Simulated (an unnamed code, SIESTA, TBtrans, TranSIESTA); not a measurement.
# Green-function transport: two Au(100) faces with their outer planes 3.9 Å apart, part 2 of 4

Which level of theory is enough for the transmission of two Au(100) faces with their outer planes 3.9 Å apart? The current runs along the third cell vector; the first and last atoms are layers of the leads.

SIESTA 5.4.2, TranSIESTA 5.4.2, TBtrans 5.4.2 and the unnamed code; PBE, numerical atomic orbitals (DZP), PseudoDojo norm-conserving files converted to PSML; other levels are named step by step (the session's first sound run).

So far. Step 2 (The electrode): SIESTA lists orbital radii in bohr. The longest on the lead's atoms, 6.13 bohr, is 3.24 Å, so two such orbitals overlap up to 6.49 Å; the nearest atoms of layers two apart are 10.63 Å apart. The projectors of the pseudopotentials let the Hamiltonian reach a little farther than the overlap. Step 3 (Self-consistent junction, 0 V, case PBE, DZP): The open region is not held to a fixed charge; it ends 0.0012 electron over neutrality, which is small.

## Step 4: T(E) at 0 V, case PBE, DZP

This step: PBE, numerical atomic orbitals (DZP), PseudoDojo norm-conserving files converted to PSML; open system by non-equilibrium Green functions (TBtrans 5.4.2).

T(E) comes from the Green function of the saved Hamiltonian with both leads attached, energy by energy.

The input, TBT.fdf:

```
TS.Voltage 0 eV
%block TBT.k
  18 0 0 0.0
  0 18 0 0.0
  0 0 1 0.0
%endblock TBT.k
%block TBT.Contour.line
  from -1.02 eV to 1.02 eV
  delta 0.04 eV
  method mid-rule
%endblock TBT.Contour.line
TBT.T.Bulk true
TBT.DOS.Gf true
TBT.T.Eig 0
TBT.Elecs.Eta 0.0001 eV
%include DEV.fdf
```

Launch:

```
> OMP_NUM_THREADS=1 mpirun -n 4 tbtrans TBT.fdf > dzp.tbt0.out
```

Numbers of over 12 decimals in the logs are rounded to 6 here.

The program printed:

```text
[set-up: chosen lines alone; mixer, timer, moment and ruler lines and repeats of a warning are left out throughout]
                           *  WELCOME TO TBtrans  *
reinit: Reading from file TBT.fdf
reinit: System Label: DEV
tbt: Number of transport k-points = 164
tbt: Electronic temperature (reference)             =  300.0000 K
tbt: No applied bias
tbt:           >> Electrodes <<
tbt: >> Left
tbt:   Chemical shift                               =    0.000000 eV
tbt:   Electronic temperature                       =  300.000000 K
tbt:   Electrode self-energy imaginary Eta          =  0.1000E-03 eV
tbt: >> Right
tbt:   Chemical shift                               =    0.000000 eV
tbt:   Electronic temperature                       =  300.000000 K
tbt:   Electrode self-energy imaginary Eta          =  0.1000E-03 eV
ts:              >> TBtrans contour <<
 Left principal cell is perfect!
 Right principal cell is perfect!
Region (4): [A]-device
  [ 5 -- 8 ]
  [ 1 -- 4 ]
  [ 5 -- 6 ]
  [ 9 -- 12 ]
  [ 7 -- 8 ]
Region (3): [TRI] device region
tbt: Estimated file size of DEV.TBT.nc: 7.379 MB
[...]
Currents (ensure entire Fermi function window):
Left -> Right, V [V] / I [A]:  0.00000     V /  0.00000     A
Left -> Right, V [V] / P [W]:  0.00000     V /  0.00000     W
```

This step gave:

- transmission at the Fermi level: 0.2529
- open channels of the lead: 0.9287
- conductance: 0.2530 G₀
- conductance per area: 2.25e14 S/m²
- thermopower: -1.926 μV/K

One spin. Transmission against energy, zero at the Fermi level:

```csv
energy (eV),transmission
-1.000,0.201
-0.880,0.202
-0.760,0.207
-0.640,0.214
-0.520,0.221
-0.400,0.228
-0.280,0.235
-0.160,0.243
-0.040,0.250
0.000,0.253
0.040,0.256
0.160,0.264
0.280,0.273
0.400,0.281
0.520,0.289
0.640,0.296
0.760,0.302
0.880,0.310
1.000,0.319
```

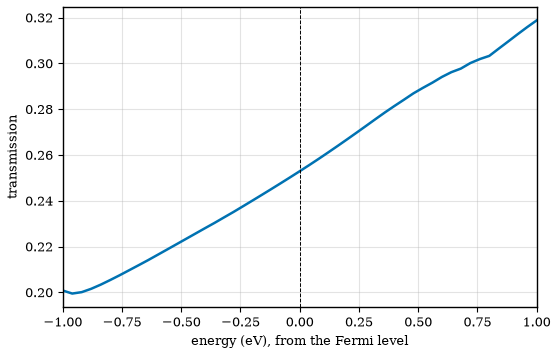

Transmission, plotted against energy.

At the mean Fermi level; k in fractions of b1, b2. Transmission by k, the first 40 of 164 rows:

```csv
k1,k2,weight,t
-0.4444,0,0.006173,0.2345
-0.3889,0,0.006173,0.2864
-0.3333,0,0.006173,0.3322
-0.2778,0,0.006173,0.3904
-0.2222,0,0.006173,0.4651
-0.1667,0,0.006173,0.5593
-0.1111,0,0.006173,0.6694
-0.05556,0,0.006173,0.7713
0,0,0.003086,0.8155
0.5,0,0.003086,5.00e-10
-0.4444,0.05556,0.006173,0.2185
-0.3889,0.05556,0.006173,0.274
-0.3333,0.05556,0.006173,0.3189
-0.2778,0.05556,0.006173,0.3742
-0.2222,0.05556,0.006173,0.4442
-0.1667,0.05556,0.006173,0.5319
-0.1111,0.05556,0.006173,0.6345
-0.05556,0.05556,0.006173,0.7298
0,0.05556,0.006173,0.7713
0.05556,0.05556,0.006173,0.7298
0.1111,0.05556,0.006173,0.6345
0.1667,0.05556,0.006173,0.5319
0.2222,0.05556,0.006173,0.4442
0.2778,0.05556,0.006173,0.3742
0.3333,0.05556,0.006173,0.3189
0.3889,0.05556,0.006173,0.274
0.4444,0.05556,0.006173,0.2185
0.5,0.05556,0.006173,2.03e-10
-0.4444,0.1111,0.006173,0.1799
-0.3889,0.1111,0.006173,0.2434
-0.3333,0.1111,0.006173,0.2855
-0.2778,0.1111,0.006173,0.3338
-0.2222,0.1111,0.006173,0.3932
-0.1667,0.1111,0.006173,0.4671
-0.1111,0.1111,0.006173,0.5538
-0.05556,0.1111,0.006173,0.6345
0,0.1111,0.006173,0.6694
0.05556,0.1111,0.006173,0.6345
0.1111,0.1111,0.006173,0.5538
0.1667,0.1111,0.006173,0.4671
```

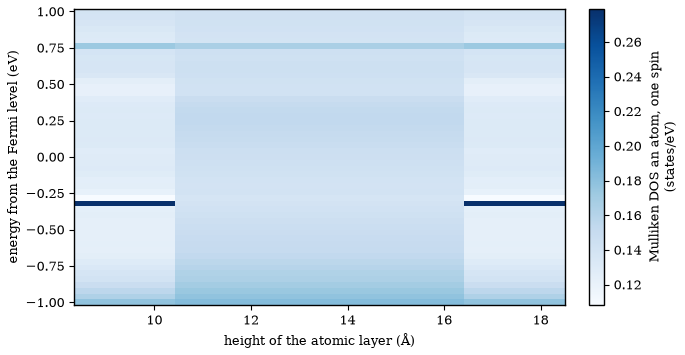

Mulliken DOS an atom, one spin over height of the atomic layer and energy from the Fermi level.

One spin. The open channels of the lead by energy, zero at the Fermi level:

```csv
energy (eV),open channels of the lead
-1.000,0.780
-0.920,0.805
-0.800,0.830
-0.720,0.830
-0.600,0.867
-0.520,0.867
-0.400,0.867
-0.320,0.879
-0.200,0.904
-0.120,0.929
0.000,0.929
0.120,0.953
0.200,0.953
0.320,0.978
0.400,0.990
0.480,0.966
0.600,1.03
0.720,1.03
0.800,0.978
0.880,1.03
1.000,1.03
```

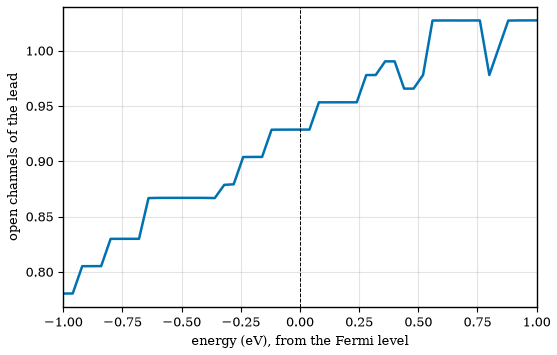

Open channels of the lead against energy.

One spin; device region. Density of states, device against energy, zero at the Fermi level; read off at these points:

```csv
energy (eV),"density of states, device (states/eV)"
-1.000,0.723
-0.880,0.634
-0.760,0.585
-0.640,0.551
-0.520,0.543
-0.400,0.538
-0.320,0.841
-0.280,0.492
-0.160,0.531
-0.040,0.548
0.000,0.548
0.040,0.548
0.160,0.565
0.240,0.569
0.280,0.567
0.400,0.551
0.520,0.536
0.640,0.563
0.760,0.678
0.880,0.550
1.000,0.563
```

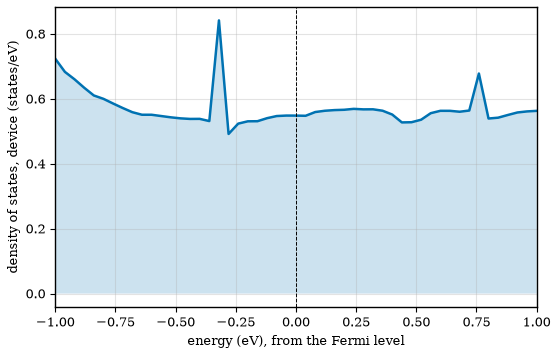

Density of states, device, plotted against energy.

The conductance is 0.253 G0. The thermopower is negative, since T(E) rises through the Fermi level. By hand: With G0 = 2e²/h = 77.48 µS, G = 0.253 × 77.48 µS = 19.6 µS, a resistance of 51.0 kΩ a cell. Mott's formula S = −(π²k²T/3e) d ln T/dE has the factor 7.33 µV/K × eV at 300 K; T(−0.05 eV) = 0.2497 and T(+0.05 eV) = 0.2563 give a slope of 0.262 per eV and S ≈ -1.92 µV/K, against -1.93 from the full integral. Per area that is a resistance of 0.00444 Ω µm², or 3.23 fΩ m² once the contact resistance of the lead's 0.9309 channels (thermal mean) is taken off.

## Step 5: The same cell by plane waves

This step: PBE, plane waves with PAW; transmission by layers (unnamed code).

Plane waves have no basis tied to the atoms, so this run checks the orbital bases from outside. It uses PAW potentials and a periodic cell whose end atoms stand for the leads. Level: PBE, plane waves with PAW; transmission by layers.

The input, input.yaml:

```yaml
crystal:
  lattice:
    - [2.9486352775, 0.0, 0.0]
    - [0.0, 2.9486352775, 0.0]
    - [0.0, 0.0, 26.835]
  atoms:
    - { symbol: Au, position: [0.0, 0.0, 0.0388485187] }
    - { symbol: Au, position: [0.5, 0.5, 0.1165455562] }
    - { symbol: Au, position: [0.0, 0.0, 0.1942425936] }
    - { symbol: Au, position: [0.5, 0.5, 0.2719396311] }
    - { symbol: Au, position: [0.0, 0.0, 0.3496366685] }
    - { symbol: Au, position: [0.5, 0.5, 0.427333706] }
    - { symbol: Au, position: [0.0, 0.0, 0.572666294] }
    - { symbol: Au, position: [0.5, 0.5, 0.6503633315] }
    - { symbol: Au, position: [0.0, 0.0, 0.7280603689] }
    - { symbol: Au, position: [0.5, 0.5, 0.8057574064] }
    - { symbol: Au, position: [0.0, 0.0, 0.8834544438] }
    - { symbol: Au, position: [0.5, 0.5, 0.9611514813] }
kpoints:
  mp_grid: { grid: [10, 10, 1] }
hamiltonian:
  xc: pbe
scf:
  occupations: { method: fermi_dirac, width: 0.05 }
output:
  transmission: { leads: [[0, 2]], e_range: [-1.0, 1.0], de: 0.04, kmesh: [18, 18] }
  write_potential: true
  write_density: true
  volumetric_format: npy
```

Launch:

```
> dft run input.yaml --threads 4 --pin off --max-ram 8192MiB --backend cpu --events-out ev --progress --plain --runs-dir out
```

The program printed:

```text
Engine: dft, aarch64-unknown-linux-gnu
Pseudopotentials: kind: paw
Pseudopotential: Au, paw, valence charge 19, recommended cutoff 420 eV (normal), Au.paw
Functional definition: PBE
  parameter kappa = 0.804
  parameter beta = 0.066725
  exchange = pbe_x(kappa = kappa, mu = beta*pi^2/3)
  correlation = pbe_c(beta = beta)
Crystal: 12 atoms, lattice volume = 233.316 Å³
Basis set: ecut = 420 eV, 4429 PW (Γ)
Bands: 137, of which v1, the nominal top of the filled ones, is band 114 counted from 1 (113 counted from 0)
Symmetry: 16 space group operations
Space group: P4/nmm (ITA 129), of the structure as read, at distance tolerance 6.2e-5 Å
k-points: 21 of 100
Non-local potential: Au, projectors of the file, l = 0: 3, l = 1: 2, l = 2: 2, l = 3: 1
PAW form: soft (Blöchl's): semilocal exchange-correlation on the pseudo side does not see the compensation charge
PAW one-centre angular grid: Au, 590 points (default); XC on 64 Gauss nodes
Initial density: superposition of atomic densities (neutral atoms: chi_scale 0, normalization atom), corrected by the library's trained network
Initial wavefunctions: pseudopotential atomic-orbital guess
Functional: x = pbe(κ = 0.804, μ = 0.219515), c = pbe(β = 0.066725)
SCF iter   1: F=—  HF=-157791.041869 eV  |F-HF|=—  |Δ(HF+E_count)|=         —  Δρ=3.37e-3  dr2=1.60e0  ethr=1.77e-3  ⟨swp⟩=4.7  Hψ=8974  notcnv=0  defer=184
preconditioner: auto → LDOS  [metal: Δε(μ)=0.073 eV  Ē_g=9.763 eV  σ=0.050 eV  W_gap=0.33  n_scr=82 (ndim 8)  ℏωp=27.9 eV  f_vac=0.048  D(μ)=4.40/eV (n_scr^D=14)  β→1.0]
SCF iter   2: F=—  HF=-157791.019087 eV  |F-HF|=—  |Δ(HF+E_count)|=   2.28e-2  Δρ=1.82e-3  dr2=2.43e-2  ethr=7.01e-4  ⟨swp⟩=1.3  Hψ=3337  notcnv=0  defer=226
SCF iter   3: F=—  HF=-157791.015013 eV  |F-HF|=—  |Δ(HF+E_count)|=   4.07e-3  Δρ=7.93e-4  dr2=6.73e-3  ethr=1.06e-5  ⟨swp⟩=2.0  Hψ=4201  notcnv=0  defer=264
SCF iter   4: F=—  HF=-157791.014098 eV  |F-HF|=—  |Δ(HF+E_count)|=   9.16e-4  Δρ=2.34e-4  dr2=1.14e-3  ethr=2.95e-6  ⟨swp⟩=2.0  Hψ=3684  notcnv=0  defer=264
SCF iter   5: F=—  HF=-157791.014035 eV  |F-HF|=—  |Δ(HF+E_count)|=   6.30e-5  Δρ=5.46e-5  dr2=6.80e-5  ethr=4.98e-7  ⟨swp⟩=1.3  Hψ=2578  notcnv=0  defer=264
SCF iter   6: F=—  HF=-157791.013714 eV  |F-HF|=—  |Δ(HF+E_count)|=   3.20e-4  Δρ=1.59e-5  dr2=1.26e-6  ethr=2.98e-8  ⟨swp⟩=2.0  Hψ=2827  notcnv=0  defer=264
SCF iter   7: F=-157791.013715 eV  HF=-157791.013715 eV  |F-HF|=2.21e-8  |Δ(HF+E_count)|=   1.10e-7  Δρ=4.79e-6  dr2=6.25e-8  ethr=4.39e-11  ⟨swp⟩=10.5  Hψ=12017  notcnv=0
SCF 1 converged in 7 iterations: F = -157791.013715 eV  dr2 = 6.25e-8
  greatest PAW one-centre occupation: 1.000 electrons in one spin orbital (limit 2), on the Au atom at site 8 (counted from 0), in its partial waves of l = 0
transmission: 237 of 2365 steps passed
transmission: 473 of 2365 steps passed
[...]
transmission: 2365 of 2365 steps passed
SCF converged after 7 iterations
Free energy (F): -157791.013715 eV
Harris-Foulkes:  -157791.013715 eV  (|F-HF|=2.21e-8)
Internal energy: -157790.980522 eV  (E = F + TS)
E sigma→0 (E₀):  -157790.997118 eV
Entropy (-TS):   -0.033193 eV (-2.766 meV/atom)
Fermi energy:    17.310876 eV
--- Per-component energies (eV) ---
  E_band       = -3158.070926
  E_kinetic    = 7246.056158
  E_local      = -33457.886573  (includes V_loc(G=0)·N_el)
  E_nonlocal   = 893.786491
  E_hartree    = 14896.753265
  E_xc         = -2728.466352
  E_vxc        = -3292.143090  (∫ρ·V_xc dr)
  E_paw        = -116482.106813  (= ΣΔE_a)
  E_vpaw       = -4341.397229  (= ΣTr[D̂ρ^β])
  E_aug_tail   = 0.016530  (compensation charges beyond the density's cutoff)
  E_ewald      = -28159.133229
  E_smearing   = -0.033193  (= −TS)
  E_closure    = 0.000000  (closes the sum)
  Σ components = -157791.013715   (vs F -157791.013715, Δ=0.00e0)
--- Band table (eV; the first three rows and the last of 21) ---
  k-point 0: bands = [... 110 lower, 15.3643, 15.4397, 15.4421, 15.5504, 15.5504, 15.6573, 15.6573, 16.3572, ... 19 higher]
  k-point 1: bands = [... 110 lower, 15.3357, 15.3723, 15.4972, 15.5199, 15.5893, 15.6225, 15.7524, 17.1019, ... 19 higher]
  k-point 2: bands = [... 110 lower, 15.3803, 15.4573, 15.4699, 15.5341, 15.5431, 16.2347, 16.6926, 18.1717, ... 19 higher]
  k-point 20: bands = [... 110 lower, 19.3398, 19.3398, 20.0248, 20.0248, 21.0221, 21.0221, 21.7710, 21.7710, ... 19 higher]
--- Transmission ---
  basis      : 69 plane waves across, 43 finite elements along
  points     : 55, standing for a mesh of 18 x 18
  energies   : 51 from -1.000000 to 1.000000 eV about the Fermi level, 0.040000 eV apart; the leads are filled to 0.000000 eV, and channels, transmission and decay are at 0.000000 eV
  crystal 0  : Au2, at the sites [0, 2], period 4.1700 Å, over 25.02 Å; its Hamiltonian steps by up to 13.3 meV
    offset         : up to 0.0000 Å between an atom of the period and one for which it stands
    channels       : 9.290123e-1 a spin
    conductance    : none, the energies end too early or step too widely for 300 K: set another output.transmission.e_range or a lower de, or, where they end at an eighth of basis.ecutwfc, a higher one
    slowest decay  : 0.0520 /Å at (0.5000, 0.2222)
  junction   : crystal 0 to crystal 0, 0.70 to 23.36 Å
    transmission   : 2.260808e-1 a spin
    conductance    : none, the energies end too early or step too widely for 300 K: set another output.transmission.e_range or a lower de, or, where they end at an eighth of basis.ecutwfc, a higher one
```

Elapsed: 65 s, on 4 threads; peak memory 1.1 GiB.

In the SCF lines HF is the Harris–Foulkes energy and dr2 the Hartree energy of the density residual, in eV; the loop may stop once dr2 is under the threshold and the program's other checks hold. Hψ counts applications of the Hamiltonian.

This step gave:

- free energy: -157791.0137 eV
- transmission at the Fermi level: 0.2261

One spin. Table of transmission by energy, zero at the Fermi level:

```csv
energy (eV),transmission
-1.000,0.196
-0.880,0.186
-0.760,0.188
-0.640,0.193
-0.520,0.199
-0.400,0.204
-0.280,0.211
-0.160,0.217
-0.040,0.224
0.000,0.226
0.040,0.228
0.160,0.235
0.280,0.243
0.400,0.250
0.520,0.257
0.640,0.262
0.760,0.267
0.880,0.274
1.000,0.282
```

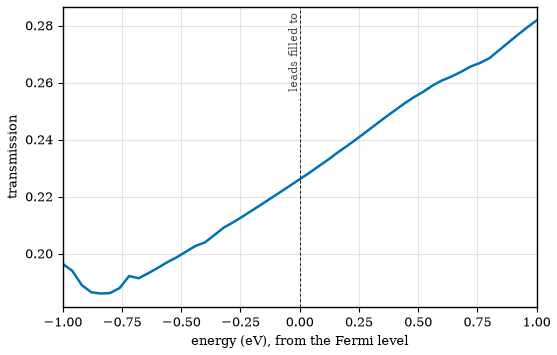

Transmission, plotted against energy.

One spin. Table of open channels of the lead by energy, zero at the Fermi level:

```csv
energy (eV),open channels of the lead
-1.000,0.756
-0.880,0.806
-0.760,0.830
-0.640,0.867
-0.520,0.867
-0.400,0.867
-0.280,0.880
-0.160,0.904
-0.040,0.929
0.000,0.929
0.040,0.954
0.160,0.954
0.280,0.991
0.400,0.991
0.520,1.00
0.640,1.03
0.760,1.05
0.880,1.03
1.000,1.03
```

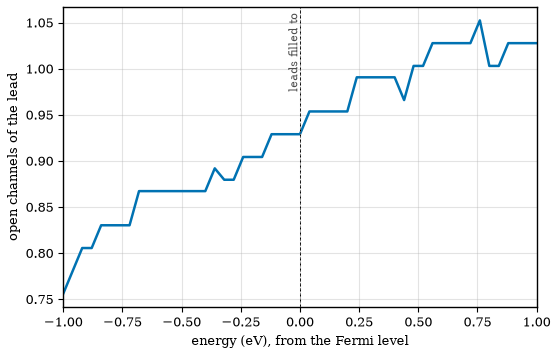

Open channels of the lead against energy.

The transmission at the Fermi level is 0.226.

The transmission at the Fermi level comes to 0.226.

## Step 6: The junction at zero bias, case basis DZ

This step: PBE, numerical atomic orbitals (DZ), PseudoDojo norm-conserving files converted to PSML; open system by non-equilibrium Green functions (TranSIESTA 5.4.2).

Changed here: basis DZ. A smaller basis is cheaper as a rule and a larger one more complete; the conductance shows what that is worth. The electrode was run again at this level first.

The input, DEV.fdf:

```
SystemLabel DEV
NumberOfAtoms 12
NumberOfSpecies 1
%block ChemicalSpeciesLabel
  1 79 Au
%endblock ChemicalSpeciesLabel
LatticeConstant 1.0 Ang
%block LatticeVectors
  2.948635 0.000000 0.000000
  0.000000 2.948635 0.000000
  0.000000 0.000000 26.835000
%endblock LatticeVectors
AtomicCoordinatesFormat Ang
%block AtomicCoordinatesAndAtomicSpecies
  0.000000 0.000000 1.042500 1
  1.474318 1.474318 3.127500 1
  0.000000 0.000000 5.212500 1
  1.474318 1.474318 7.297500 1
  0.000000 0.000000 9.382500 1
  1.474318 1.474318 11.467500 1
  0.000000 0.000000 15.367500 1
  1.474318 1.474318 17.452500 1
  0.000000 0.000000 19.537500 1
  1.474318 1.474318 21.622500 1
  0.000000 0.000000 23.707500 1
  1.474318 1.474318 25.792500 1
%endblock AtomicCoordinatesAndAtomicSpecies
XC.Functional GGA
XC.Authors PBE
PAO.BasisSize DZ
PAO.EnergyShift 0.01 Ry
PAO.SplitNorm 0.15
Mesh.Cutoff 300 Ry
ElectronicTemperature 300 K
Spin non-polarized
MaxSCFIterations 200
SCF.MustConverge true
SCF.DM.Tolerance 0.002
SCF.H.Tolerance 0.03 eV
TS.SCF.DM.Tolerance 0.0001
TS.SCF.H.Tolerance 2.205e-04 Ry
SCF.Mixer.Method Pulay
SCF.Mixer.Weight 0.05
SCF.Mixer.History 10
WriteMullikenPop 1
%block kgrid.MonkhorstPack
  10 0 0 0.0
  0 10 0 0.0
  0 0 2 0.0
%endblock kgrid.MonkhorstPack
%block TS.Elecs
  Left
  Right
%endblock TS.Elecs
%block TS.Elec.Left
  HS ELEC.TSHS
  DM-init bulk
  chemical-potential Left
  semi-inf-direction -A3
  electrode-position 1
  bulk true
  Eta 0.0001 eV
  Out-of-core true
  tbt.Out-of-core false
%endblock TS.Elec.Left
%block TS.Elec.Right
  HS ELEC.TSHS
  DM-init bulk
  chemical-potential Right
  semi-inf-direction +A3
  electrode-position end -1
  bulk true
  Eta 0.0001 eV
  Out-of-core true
  tbt.Out-of-core false
%endblock TS.Elec.Right
%block TS.ChemPots
  Left
  Right
%endblock TS.ChemPots
%block TS.ChemPot.Left
  mu V/2
  contour.eq
    begin
      C-Left
      T-Left
    end
%endblock TS.ChemPot.Left
%block TS.Contour.C-Left
  part circle
  from -130.0 eV + V/2 to -10 kT + V/2
  points 40
  method g-legendre
%endblock TS.Contour.C-Left
%block TS.Contour.T-Left
  part tail
  from prev to inf
  points 10
  method g-fermi
%endblock TS.Contour.T-Left
%block TS.ChemPot.Right
  mu -V/2
  contour.eq
    begin
      C-Right
      T-Right
    end
%endblock TS.ChemPot.Right
%block TS.Contour.C-Right
  part circle
  from -130.0 eV - V/2 to -10 kT - V/2
  points 40
  method g-legendre
%endblock TS.Contour.C-Right
%block TS.Contour.T-Right
  part tail
  from prev to inf
  points 10
  method g-fermi
%endblock TS.Contour.T-Right
TS.Elecs.Neglect.Principal true
TS.Contours.Eq.Pole 2.5 eV
%block TS.Contours.nEq
  neq
%endblock TS.Contours.nEq
%block TS.Contour.nEq.neq
  part line
  from -|V|/2 - 5 kT to |V|/2 + 5 kT
  delta 0.02 eV
  method mid-rule
%endblock TS.Contour.nEq.neq
Diag.ParallelOverK true
SaveElectrostaticPotential true
DM.UseSaveDM true
SolutionMethod transiesta
TS.Voltage 0 eV
TS.SCF.dQ.Converge false
TS.Contours.nEq.Eta 0.005 eV
```

Launch:

```
> OMP_NUM_THREADS=1 mpirun -n 4 siesta DEV.fdf > dz.scf0.out
```

The program printed:

```text
[...]
initatomlists: Number of atoms, orbitals, and projectors:     12   192   300
siesta: k-grid: Number of k-points = 116
ts: Voltage                                         =    0.0000 Volts
Attempting to read DM, EDM from TSDE file... Failed...
Attempting to read DM from file... Failed...
InitMesh: MESH = 32 x 32 x 288 = 294912
[...]
iscf     Eharris(eV)        E_KS(eV)     FreeEng(eV)     dDmax    Ef(eV) dHmax(eV)
[...]
ts-scf:    8   -58245.126557   -58245.098194   -58245.098194  0.002251 -1.185437  0.011979
[...]
ts-scf:   10   -58245.092127   -58245.092899   -58245.092899  0.000145 -1.185437  0.000266
ts-q:    76.121    76.140    -0.133    76.140    -0.133 -0.437E-02
ts-scf:   11   -58245.092913   -58245.092906   -58245.092906  0.000007 -1.185437  0.000245
[...]
SCF Convergence by DM+H criterion
max |DM_out - DM_in|         :     0.0000065819
max |H_out - H_in|      (eV) :     0.0002452338
     Q(TS) - Q(dev)          :    -0.0043698111
SCF cycle converged after 11 iterations
Total charge                  [Q]  :    227.99563
Excess charge                [dQ]  : -4.36981E-03
siesta:         Total =  -48357.106029
siesta:         Fermi =      -1.185437
Job completed
```

The potential energy less E_F, planar mean oscillates, so the rows of the table below give means over windows of 2.14 Å about each position, cut where the curve ends. Its maxima inside the range that stand out by 2 % of the span (Å: eV): 2.0: -2.05, 4.2: -2.05, 6.2: -2.08, 8.4: -2.10, 10.4: -2.15, 13.4: 3.83, 16.4: -2.15, 18.4: -2.10, 20.6: -2.08, 22.6: -2.05, 24.8: -2.05. Its minima: 1.0: -26.4, 3.2: -26.3, 5.2: -26.5, 7.3: -26.4, 9.4: -26.4, 11.5: -26.1, 15.4: -26.1, 17.4: -26.4, 19.6: -26.4, 21.6: -26.5, 23.7: -26.3, 25.8: -26.4.

Electrostatic, planar mean. Potential energy less E_F, planar mean against z; means over each step:

```csv
z (Å),"potential energy less E_F, planar mean (eV)"
1.07,-12.6
3.21,-12.6
5.35,-12.6
7.49,-12.7
9.63,-12.7
11.77,-11.2
13.91,0.736
16.05,-12.9
18.19,-13.1
20.33,-13.2
22.47,-13.2
24.61,-13.2
```

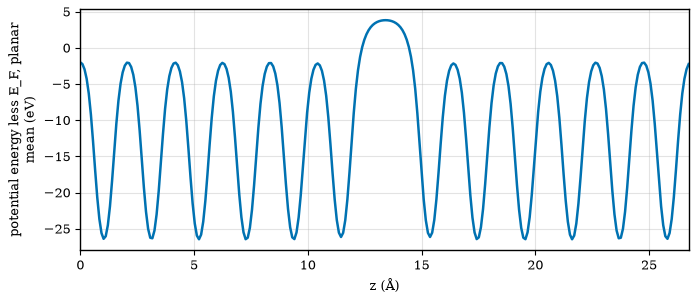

Potential energy less E_F, planar mean, plotted against z.

The open region is not held to a fixed charge; it ends 0.0044 electron under neutrality, which is small.

(Continued in part 3 of 4.)

[Logs are printed without paths, hosts, clocks, repeated set-up lines and the standing remarks that a program may print on its own settings, such as how far it seeks lower states.]

[Hosts, paths, dates, database ids (printed as entryN), source tags and the programs' standing remarks are cut or masked in the printed files.]

[The hand estimate by Mott's formula is printed only where it lies within 25 % of the full integral.]
